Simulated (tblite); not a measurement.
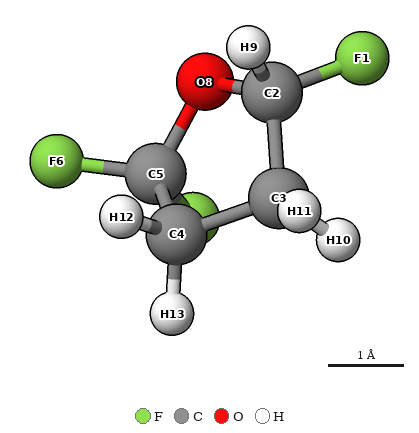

Fig. 1: The structure as given in the input (ball-and-stick view, seen at a tilt; atoms are numbered from 1 in the order of the input). Bond lengths as drawn: C–C 1.48 to 1.53 Å, C–F 1.35 to 1.37 Å, C–H 1.08 to 1.15 Å and C–O 1.41 to 1.43 Å.

## C4H5F3O: molecular dynamics (part 1 of 2)

C4H5F3O, SMILES FC1CCC(F)(F)O1, computed with GFN1-xTB, R-SCC (tblite 0.8.0).

The geometry: force field.

**The input (calc.py)**
```python
"""GFN1-xTB molecular dynamics with ASE"""
import json
import numpy as np
from ase import Atoms
from ase.units import Bohr
from tblite.ase import TBLite
from ase.units import kcal, mol as mol_
from ase.units import Debye
from ase import units
from ase.md.velocitydistribution import MaxwellBoltzmannDistribution, Stationary, ZeroRotation
from ase.md.verlet import VelocityVerlet

atoms = Atoms(["F", "C", "C", "C", "C", "F", "F", "O", "H", "H", "H", "H", "H"], positions=Bohr * np.array([
    [-1.010248, 4.324260, -1.313360],
    [-0.207492, 2.432078, 0.264751],
    [1.551276, 0.707891, -1.063349],
    [0.959603, -1.744595, 0.224122],
    [-1.884435, -1.452443, 0.663483],
    [-2.668860, -2.856888, 2.647506],
    [-3.255620, -2.192271, -1.396886],
    [-2.433778, 1.121552, 1.027066],
    [0.733025, 3.269226, 1.876876],
    [1.085648, 0.589784, -3.182110],
    [3.521505, 1.216417, -0.981335],
    [2.006322, -1.940560, 2.058479],
    [1.386681, -3.401129, -0.891195],
]))
start = atoms.get_positions()

atoms.calc = TBLite(method="GFN1-xTB", charge=0, verbosity=0)
MaxwellBoltzmannDistribution(atoms, temperature_K=600, rng=np.random.default_rng(601))
Stationary(atoms)
ZeroRotation(atoms)
dyn = VelocityVerlet(atoms, timestep=0.5 * units.fs, trajectory="md.traj", logfile="-", loginterval=6)
dyn.run(120)
print(f"Potential energy: {atoms.get_potential_energy() / (kcal / mol_):.6f} kcal/mol")
print(f"Dipole: {np.linalg.norm(atoms.get_dipole_moment()) / Debye:.4f} D")
print("Charges:", np.round(atoms.get_charges(), 4))
print("Final positions (angstrom):")
for a in atoms:
    print(f"{a.symbol:<2} {a.x:12.6f} {a.y:12.6f} {a.z:12.6f}")
json.dump(dict(energy=atoms.get_potential_energy(), forces=atoms.get_forces().tolist(), dipole=atoms.get_dipole_moment().tolist(), charges=atoms.get_charges().tolist(),
               symbols=atoms.get_chemical_symbols(), start=start.tolist(), final=atoms.positions.tolist()), open("results.json", "w"))
```

Run on 1 thread of Intel Xeon @ 2.50GHz (Skylake/Cascade Lake), 189 GiB of memory available, shared host.

Launch command:
```bash
python calc.py
```

**What the program printed**
```
Time[ps]      Etot[eV]     Epot[eV]     Ekin[eV]    T[K]
0.0000        -851.0169    -851.8280       0.8111   482.7
0.0030        -851.0173    -851.7273       0.7100   422.5
0.0060        -851.0154    -851.3970       0.3815   227.0
0.0090        -851.0163    -851.4415       0.4252   253.0
0.0120        -851.0164    -851.6192       0.6028   358.7
0.0150        -851.0168    -851.6561       0.6393   380.5
0.0180        -851.0158    -851.5067       0.4909   292.1
0.0210        -851.0166    -851.5736       0.5570   331.5
0.0240        -851.0172    -851.6601       0.6429   382.6
0.0270        -851.0158    -851.4758       0.4600   273.8
0.0300        -851.0161    -851.4078       0.3917   233.1
0.0330        -851.0157    -851.5373       0.5216   310.4
0.0360        -851.0178    -851.7461       0.7283   433.4
0.0390        -851.0159    -851.5148       0.4989   296.9
0.0420        -851.0164    -851.4299       0.4135   246.1
0.0450        -851.0157    -851.5258       0.5101   303.5
0.0480        -851.0174    -851.7159       0.6985   415.7
0.0510        -851.0159    -851.5755       0.5596   333.0
0.0540        -851.0167    -851.5916       0.5749   342.1
0.0570        -851.0172    -851.6881       0.6710   399.3
0.0600        -851.0165    -851.6229       0.6064   360.9
Potential energy: -19638.891657 kcal/mol
Dipole: 4.6694 D
Charges: [-0.2855  0.4324 -0.0739 -0.0845  0.6268 -0.2661 -0.2289 -0.4226  0.0442
  0.0762  0.0484  0.0624  0.0712]
Final positions (angstrom):
F     -0.502822     2.304833    -0.649449
C     -0.120738     1.268788     0.192526
C      0.803406     0.441054    -0.596089
C      0.504589    -0.960875    -0.002322
C     -1.010172    -0.797334     0.311966
F     -1.484992    -1.416946     1.474868
F     -1.649876    -1.269706    -0.708932
O     -1.279292     0.587761     0.481453
H      0.314853     1.731313     1.106352
H      0.538702     0.569332    -1.639574
H      1.918975     0.708987    -0.490164
H      0.955861    -1.068341     0.971959
H      0.684694    -1.808210    -0.696971
```

**Trajectory as extended XYZ (Å, eV, eV/Å), 16 of the 21 frames kept, from step=0 to step=120**
```
13
Properties=species:S:1:pos:R:3:forces:R:3 step=0 time_fs=0.0 energy=-851.82800 temperature=482.7
F    -0.5346    2.2883   -0.6950    0.3696  -0.1074   0.2589
C    -0.1098    1.2870    0.1401   -1.5454   1.5495  -0.1230
C     0.8209    0.3746   -0.5627    0.1246  -0.7917  -2.4888
C     0.5078   -0.9232    0.1186    0.1514  -0.7204   0.8125
C    -0.9972   -0.7686    0.3511   -1.0316   0.3445   0.0847
F    -1.4123   -1.5118    1.4010    0.0221   0.3799  -0.4448
F    -1.7228   -1.1601   -0.7392    0.4699  -0.3148   0.4804
O    -1.2879    0.5935    0.5435    1.8071  -1.2320  -0.0242
H     0.3879    1.7300    0.9932   -0.0640   0.6103   0.5673
H     0.5745    0.3121   -1.6839    0.0824   0.0899   1.4573
H     1.8635    0.6437   -0.5193    0.3188   0.2995   0.2848
H     1.0617   -1.0269    1.0893   -0.6468   0.1581  -0.6460
H     0.7338   -1.7998   -0.4716   -0.0582  -0.2653  -0.2192
13
Properties=species:S:1:pos:R:3:forces:R:3 step=6 time_fs=3.0 energy=-851.72729 temperature=422.5
F    -0.5292    2.2948   -0.6777    0.0212   0.3551  -0.3198
C    -0.1064    1.2945    0.1049   -1.0545   1.3005   1.6492
C     0.8338    0.3846   -0.6013   -0.3314  -1.3623   1.0364
C     0.4880   -0.8940    0.1361    0.4434  -1.7728  -0.0269
C    -1.0005   -0.7568    0.3615   -1.0840  -0.1780  -0.0586
F    -1.4158   -1.5164    1.4007   -0.0149   0.3940  -0.3593
F    -1.7239   -1.1737   -0.7424    0.6070  -0.1780   0.6402
O    -1.2752    0.5744    0.5437    1.1125  -0.3791  -0.2944
H     0.3201    1.7207    1.0322    0.1317   0.3698  -0.1981
H     0.5144    0.3100   -1.6137    0.2774   0.0131  -1.0082
H     1.8717    0.5181   -0.3854    0.6279   0.8579  -0.5308
H     1.0797   -1.0423    1.0604   -0.6232   0.5339  -0.0810
H     0.6993   -1.8198   -0.4010   -0.1131   0.0458  -0.4488
13
Properties=species:S:1:pos:R:3:forces:R:3 step=18 time_fs=9.0 energy=-851.44152 temperature=253.0
F    -0.5205    2.3155   -0.6508   -0.8861   1.3897  -1.6165
C    -0.1153    1.3300    0.0770    0.4427  -0.9666   2.1381
C     0.8590    0.3772   -0.6458   -1.5198  -0.9200   0.9051
C     0.4554   -0.8761    0.1579    0.7909  -1.7489  -1.1502
C    -1.0259   -0.7425    0.3780    0.2216  -1.4943  -0.8830
F    -1.4235   -1.5205    1.3962   -0.2859   0.2530   0.1139
F    -1.7184   -1.2030   -0.7402    0.3460  -0.0260   0.5564
O    -1.2376    0.5378    0.5399   -0.8279   2.3004   0.0100
H     0.2366    1.7732    1.0221    0.6932   0.1318  -0.0271
H     0.4901    0.3070   -1.7198    1.1875   0.1042   1.2040
H     1.9030    0.4831   -0.3304   -0.1728   0.7625  -1.1528
H     1.0238   -0.9529    1.0856   -0.2775   0.2259   0.1502
H     0.6098   -1.8229   -0.3627    0.2880  -0.0118  -0.2480
13
Properties=species:S:1:pos:R:3:forces:R:3 step=24 time_fs=12.0 energy=-851.61917 temperature=358.7
F    -0.5211    2.3342   -0.6469   -0.9019   1.0747  -1.5286
C    -0.1173    1.3425    0.0879    0.5848  -1.4897   0.8487
C     0.8621    0.3628   -0.6508   -2.5383  -0.3503   0.5856
C     0.4453   -0.8872    0.1550    1.4064  -0.7455  -0.0914
C    -1.0391   -0.7490    0.3785    0.8673  -1.3602  -1.2143
F    -1.4290   -1.5206    1.3941   -0.3967   0.1685   0.3308
F    -1.7128   -1.2180   -0.7351    0.0688   0.0201   0.3961
O    -1.2228    0.5342    0.5374   -1.1919   2.8063   0.3184
H     0.2664    1.8140    0.9852    0.6899   0.0667   0.5745
H     0.5939    0.3120   -1.7402    0.3498  -0.0157   1.0343
H     1.8785    0.5683   -0.4548    1.0534   0.5110  -0.1451
H     0.9753   -0.8731    1.1532   -0.5573  -0.2249  -1.0381
H     0.5881   -1.8117   -0.3797    0.5657  -0.4612  -0.0709
13
Properties=species:S:1:pos:R:3:forces:R:3 step=30 time_fs=15.0 energy=-851.65613 temperature=380.5
F    -0.5257    2.3576   -0.6497   -0.5043   0.2014  -0.7794
C    -0.1150    1.3452    0.1056    0.8216  -0.6570   0.3370
C     0.8499    0.3465   -0.6500    0.3237   1.0714   2.2100
C     0.4448   -0.9043    0.1502    1.0444  -0.4942  -0.8778
C    -1.0462   -0.7649    0.3703    1.1239  -0.4862  -1.2094
F    -1.4362   -1.5199    1.3935   -0.3892   0.1686   0.3782
F    -1.7069   -1.2329   -0.7283   -0.2352   0.0590   0.1610
O    -1.2142    0.5452    0.5365   -1.0308   2.0658   0.4734
H     0.3493    1.8557    0.9860   -0.0873  -0.5470  -0.1903
H     0.7233    0.3146   -1.6914   -1.0190  -0.2632  -1.3933
H     1.9158    0.6904   -0.5939   -0.7738  -0.4931   0.6829
H     0.8868   -0.8120    1.1465    0.2455  -0.5900  -0.1945
H     0.6122   -1.8329   -0.4000    0.4805  -0.0357   0.4022
13
Properties=species:S:1:pos:R:3:forces:R:3 step=42 time_fs=21.0 energy=-851.57359 temperature=331.5
F    -0.5393    2.4034   -0.6623    0.4819  -1.2033   0.5999
C    -0.0959    1.3401    0.1402   -0.5462  -0.0810  -1.9281
C     0.8331    0.3396   -0.6228   -0.8506   0.5755  -1.7389
C     0.4631   -0.9467    0.1202    0.7230   0.7347   0.8626
C    -1.0373   -0.8003    0.3322    0.7646   1.0226   0.2113
F    -1.4552   -1.5155    1.3962    0.0269   0.4980  -0.1682
F    -1.6997   -1.2618   -0.7139   -0.7233   0.0858  -0.5214
O    -1.2115    0.5925    0.5420   -0.1857  -0.7756   0.1931
H     0.4638    1.8094    0.9447   -0.2029   0.1438   0.5168
H     0.7128    0.2580   -1.7636   -0.9151   0.0393   1.5129
H     1.8116    0.7766   -0.6523    0.9831  -0.3963   0.9743
H     0.8204   -0.8356    1.1635    0.3966  -0.4911  -0.4623
H     0.7622   -1.8746   -0.3436    0.0477  -0.1523  -0.0520
13
Properties=species:S:1:pos:R:3:forces:R:3 step=48 time_fs=24.0 energy=-851.66009 temperature=382.6
F    -0.5439    2.4195   -0.6659    0.7912  -1.5134   0.8845
C    -0.0883    1.3370    0.1421   -1.0506   0.2300  -1.7733
C     0.8224    0.3460   -0.6202   -1.3388  -0.2453  -0.4042
C     0.4794   -0.9638    0.1066    0.7223   0.7367   1.8050
C    -1.0238   -0.8094    0.3122    0.3371   1.0734   1.1126
F    -1.4650   -1.5104    1.3973    0.3093   0.6801  -0.5094
F    -1.7005   -1.2756   -0.7095   -0.7037   0.1681  -0.7139
O    -1.2129    0.6138    0.5469    0.1928  -1.7841  -0.1661
H     0.4804    1.7731    0.9518   -0.1631   0.4477   0.5580
H     0.5756    0.2229   -1.6889   -0.1550   0.3246   0.3578
H     1.7977    0.7432   -0.5481    1.3633  -0.1292   0.1450
H     0.8578   -0.9122    1.1690    0.0224  -0.0537  -0.8883
H     0.8502   -1.8983   -0.3010   -0.3270   0.0649  -0.4076
13
Properties=species:S:1:pos:R:3:forces:R:3 step=54 time_fs=27.0 energy=-851.47584 temperature=273.8
F    -0.5449    2.4287   -0.6655    0.9075  -1.6336   0.9088
C    -0.0876    1.3359    0.1322   -0.6465   1.0484  -0.0653
C     0.8043    0.3515   -0.6195    1.4522   0.0667   1.8365
C     0.5006   -0.9758    0.1047    0.0788   0.3069   0.7020
C    -1.0080   -0.8108    0.3000   -0.2233   0.8088   1.5993
F    -1.4735   -1.5021    1.3960    0.5310   0.7665  -0.6821
F    -1.7045   -1.2887   -0.7081   -0.4082   0.3592  -0.6193
O    -1.2133    0.6256    0.5508    0.3954  -2.3636  -0.5409
H     0.4784    1.7703    0.9983   -0.6549   0.1150  -0.4771
H     0.4210    0.2131   -1.5919    0.2619   0.3157  -1.4911
H     1.8763    0.6923   -0.4351   -1.2290  -0.6166  -1.0031
H     0.9016   -0.9933    1.1117    0.2485   0.3926   0.4671
H     0.9099   -1.9154   -0.2928   -0.7135   0.4339  -0.6346
```

Timing: the tblite run behind this (13 atoms in its input) took 3.6 s on one thread of Intel Xeon at 2.5 GHz (Skylake/Cascade Lake). The machine was shared, so the time is rough.
